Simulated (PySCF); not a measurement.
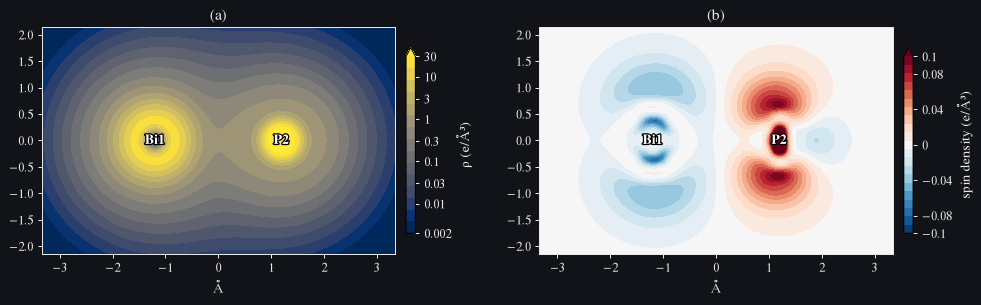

The picture shows: BiP (charge +1, doublet). (a) electron density; (b) spin density (α minus β) on a plane that holds the molecular axis.

⟨S²⟩ = 0.81, above the pure value of 0.75; core potentials replace the inner electrons of Bi.

Level of theory: PBE0/cc-pVDZ(-PP), non-relativistic Hamiltonian with scalar-relativistic core potentials where named, at a bond length of 2.398 Å (PySCF).

Question: Interpret the plot.

Answer:
- The plane passes through Bi and P nuclei.
- Bi–P (2.40 Å): ρ at the midpoint is about 0.68 e/Å³.
- The unpaired spin (1 electron) lies mostly on P2 (about 0.9) and Bi1 (about 0.1), in electrons by Hirshfeld's partition.
